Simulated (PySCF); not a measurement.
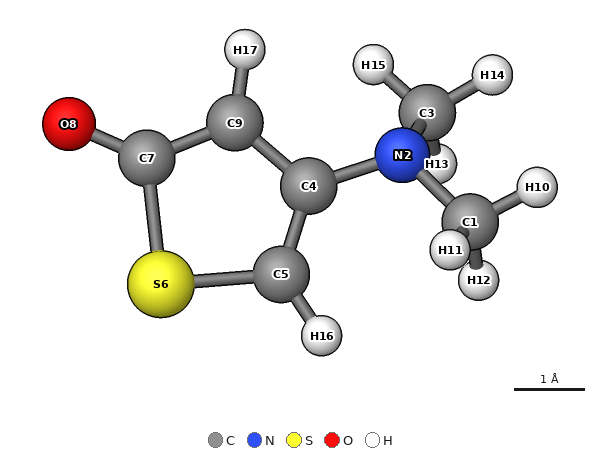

The structure (ball-and-stick view, seen at a tilt; atoms are numbered from 1 in the order of the input). Bond lengths as drawn: C–C 1.36 to 1.42 Å, C–H 1.07 to 1.10 Å, C–N 1.43 to 1.45 Å, C–O 1.23 Å and C–S 1.75 to 1.86 Å.

## Spin–spin coupling calculation of C6H8NOS (charge −1)

The run: spin–spin coupling calculation of C6H8NOS, charge −1. Method and program: B97-D/6-31G* indirect spin-spin coupling, non-relativistic, gas phase (PySCF 2.14.0).

The geometry comes from this level: GFN2-xTB. Figures and captions count atoms from 1; the log counts them from 0 in places.

**Input file**
```
{"job": {"kind": "j", "xc": "B97-D", "basis": "6-31G*"}, "charge": -1, "multiplicity": 1}
C     -1.782486    -0.846640    -0.487092
N     -0.890704     0.243738    -0.185897
C     -1.268388     0.921211     1.033393
C      0.497667    -0.069011    -0.259051
C      1.015054    -1.316259    -0.397614
S      2.756578    -1.289011    -0.518438
C      2.785640     0.563767    -0.340837
O      3.855008     1.171850    -0.348075
C      1.471497     0.957401    -0.223280
H     -2.799217    -0.453471    -0.584940
H     -1.486825    -1.296833    -1.433174
H     -1.792178    -1.632932     0.288009
H     -1.296895     0.244684     1.906182
H     -2.263509     1.360601     0.910090
H     -0.553973     1.714034     1.238643
H      0.519719    -2.265609    -0.468583
H      1.226014     2.004511    -0.139245
```

The first line tells a small driver script what to run in PySCF; the rest is the geometry in Å.

Hardware: 1 CPU thread, shared host.

Launch command:
```bash
OMP_NUM_THREADS=1 python <driver script> task.json out
```

**Output**
```
coarse grid: 15248 points
cycle   1  E = -761.1845345485  dE =  1.322e+00  |g| = 1.023e+00  |ddm| = 4.395e+00
cycle   2  E = -758.5615203617  dE =  2.623e+00  |g| = 2.921e+00  |ddm| = 9.641e+00
cycle   3  E = -761.2539928744  dE = -2.692e+00  |g| = 7.709e-01  |ddm| = 9.429e+00
cycle   4  E = -761.4104585046  dE = -1.565e-01  |g| = 3.086e-01  |ddm| = 1.426e+00
cycle   5  E = -761.4252399402  dE = -1.478e-02  |g| = 2.084e-01  |ddm| = 5.741e-01
cycle   6  E = -761.4362690175  dE = -1.103e-02  |g| = 4.959e-02  |ddm| = 2.969e-01
cycle   7  E = -761.4368603314  dE = -5.913e-04  |g| = 2.931e-02  |ddm| = 1.082e-01
cycle   8  E = -761.4371078933  dE = -2.476e-04  |g| = 5.258e-03  |ddm| = 4.373e-02
cycle   9  E = -761.4371125318  dE = -4.639e-06  |g| = 2.792e-03  |ddm| = 8.090e-03
final grid: 144176 points
cycle  10  E = -761.3307712829  dE = -7.905e-05  |g| = 9.341e-03  |ddm| = 5.537e-02
cycle  11  E = -761.3306864145  dE =  8.487e-05  |g| = 1.873e-02  |ddm| = 4.123e-02
cycle  12  E = -761.3307913750  dE = -1.050e-04  |g| = 4.681e-03  |ddm| = 3.244e-02
cycle  13  E = -761.3307974227  dE = -6.048e-06  |g| = 5.230e-04  |ddm| = 5.998e-03
cycle  14  E = -761.3307974776  dE = -5.498e-08  |g| = 3.108e-04  |ddm| = 1.097e-03
cycle  15  E = -761.3307975000  dE = -2.237e-08  |g| = 1.034e-04  |ddm| = 4.623e-04
cycle  16  E = -761.3307975025  dE = -2.460e-09  |g| = 2.926e-05  |ddm| = 1.445e-04
cycle  17  E = -761.3307975027  dE = -2.199e-10  |g| = 8.425e-06  |ddm| = 4.367e-05
```

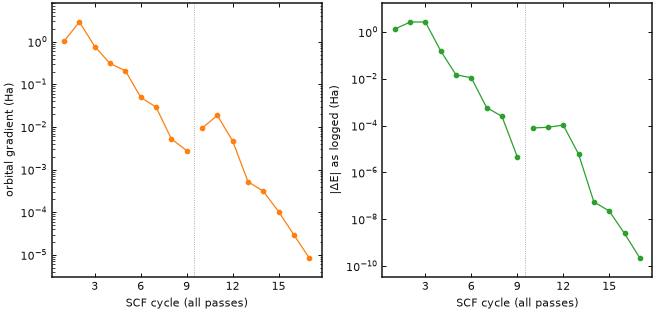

Convergence of the self-consistent field: orbital gradient and size of the energy change against the SCF cycle. The dotted line marks the change from a coarse to the final integration grid. The first 9 cycles use a coarse grid, the final grid takes over at cycle 10, and the field converges after 17 cycles in all.

```
converged SCF energy = -761.3307975027

Indirect spin-spin couplings (Hz)
  i      j    bonds     total        FC       PSO       DSO        SD
  0 C    9 H    1    135.222   133.708     0.650     0.865         -
  0 C   10 H    1    142.552   141.223     0.446     0.884         -
  0 C   11 H    1    132.710   131.318     0.492     0.900         -
  0 C   12 H    3      3.501     3.513    -0.031     0.018         -
  0 C   13 H    3      0.846     0.879    -0.032    -0.001         -
  0 C   14 H    3      9.777     9.995     0.304    -0.522         -
  0 C   15 H    4      0.739     0.583    -0.170     0.326         -
  0 C   16 H    4     -0.324    -0.237     0.191    -0.279         -
  1 N    9 H    2     -1.129    -1.032    -0.101     0.005         -
  1 N   10 H    2     -0.306    -0.199    -0.102    -0.006         -
  1 N   11 H    2     -0.159     0.026    -0.221     0.036         -
  1 N   12 H    2      0.152     0.322    -0.203     0.032         -
  1 N   13 H    2     -1.412    -1.306    -0.113     0.007         -
  1 N   14 H    2      0.127     0.244    -0.110    -0.007         -
  1 N   15 H    3     -0.919    -0.920     0.006    -0.004         -
  1 N   16 H    3     -0.625    -0.596     0.043    -0.071         -
  2 C    9 H    3      1.176     1.195    -0.048     0.029         -
  2 C   10 H    3      9.517     9.741     0.299    -0.523         -
  2 C   11 H    3      2.441     2.476    -0.030    -0.005         -
  2 C   12 H    1    132.636   131.289     0.466     0.881         -
  2 C   13 H    1    133.918   132.445     0.617     0.856         -
  2 C   14 H    1    144.072   142.839     0.354     0.879         -
  2 C   15 H    4     -0.882    -0.831     0.151    -0.202         -
  2 C   16 H    4      0.419     0.353    -0.124     0.191         -
  3 C    9 H    3      6.916     7.147     0.163    -0.394         -
  3 C   10 H    3      1.245     1.253    -0.242     0.234         -
  3 C   11 H    3      0.481     0.586    -0.161     0.056         -
  3 C   12 H    3      0.074     0.033    -0.045     0.087         -
  3 C   13 H    3      6.182     6.385     0.179    -0.382         -
  3 C   14 H    3      1.729     1.709    -0.274     0.294         -
  3 C   15 H    2     -1.702    -0.597    -0.878    -0.227         -
  3 C   16 H    2      1.062     1.663    -0.517    -0.083         -
  4 C    9 H    4      0.300     0.381     0.193    -0.274         -
  4 C   10 H    4      0.866     0.632    -0.148     0.382         -
  4 C   11 H    4      0.513     0.367    -0.127     0.273         -
  4 C   12 H    4      0.505     0.484     0.003     0.019         -
  4 C   13 H    4      0.685     0.765     0.237    -0.317         -
  4 C   15 H    1    164.358   162.635     0.451     1.272         -
  4 C   16 H    3      6.377     6.418     0.415    -0.456         -
  5 S   15 H    2      5.249     5.546    -0.243    -0.055         -
  5 S   16 H    3      2.140     2.278    -0.007    -0.131         -
  6 C    9 H    5      0.310     0.386     0.144    -0.220         -
  6 C   15 H    3      3.466     3.758     0.087    -0.379         -
  6 C   16 H    2      3.250     3.973    -0.660    -0.063         -
  7 O   15 H    4      0.229    -0.008    -0.004     0.241         -
  7 O   16 H    3      0.395    -0.079     0.411     0.063         -
  8 C    9 H    4      0.195     0.295     0.175    -0.275         -
  8 C   15 H    3      1.897     2.140     0.220    -0.463         -
  8 C   16 H    1    146.463   144.030     1.138     1.295         -
  9 H   10 H    2    -14.654   -13.618     1.155    -2.191         -
  9 H   11 H    2    -10.695    -9.785     1.132    -2.042         -
  9 H   12 H    4      0.535     0.813     0.202    -0.480         -
  9 H   13 H    4      0.419    -0.072    -1.051     1.542         -
  9 H   15 H    5     -0.326     0.027     0.599    -0.952         -
  9 H   16 H    5     -0.301    -0.007     0.559    -0.853         -
 10 H   11 H    2    -12.206   -11.309     1.088    -1.985         -
 10 H   12 H    4     -1.072    -0.400     1.013    -1.685         -
 10 H   13 H    4     -0.191     0.465     0.944    -1.600         -
 10 H   14 H    4      1.542     2.238     1.242    -1.937         -
 10 H   15 H    5      0.490    -0.334    -1.255     2.079         -
 10 H   16 H    5     -0.311     0.036     0.569    -0.916         -
 11 H   12 H    4      1.480     1.037    -0.954     1.397         -
 11 H   13 H    4      0.395     0.744     0.328    -0.677         -
 11 H   14 H    4     -1.090    -0.418     0.939    -1.612         -
 11 H   15 H    5      0.650    -0.132    -1.194     1.975         -
 11 H   16 H    5     -0.408     0.022     0.742    -1.172         -
 12 H   13 H    2     -9.598    -8.659     1.135    -2.075         -
 12 H   14 H    2    -12.853   -11.906     1.038    -1.986         -
 12 H   15 H    5     -0.157    -0.110     0.013    -0.059         -
 12 H   16 H    5     -0.302    -0.064     0.344    -0.582         -
 13 H   14 H    2    -14.199   -13.148     1.140    -2.191         -
 13 H   15 H    5     -0.288     0.107     0.715    -1.109         -
 13 H   16 H    5     -0.261    -0.126     0.184    -0.318         -
 14 H   15 H    5     -0.503    -0.039     0.700    -1.164         -
 14 H   16 H    5      0.320    -0.855    -1.705     2.881         -
 15 H   16 H    4      1.043     1.892     1.136    -1.985         -
```

**Results in brief**

- outcome: converged
- total energy: −761.330798 hartree
- HOMO: 1.43 eV
- LUMO: 5.05 eV
- wall time: 29 s
- peak memory: 0.58 GiB

Settings chosen away from the usual ones: B97-D/6-31G*. The highest filled orbital lies above zero: either the extra electron isn't bound at this level, or the self-interaction error of the functional lifts the level.

Hardware used: one thread of Intel Xeon Platinum 8488C. The machine was shared with other jobs.
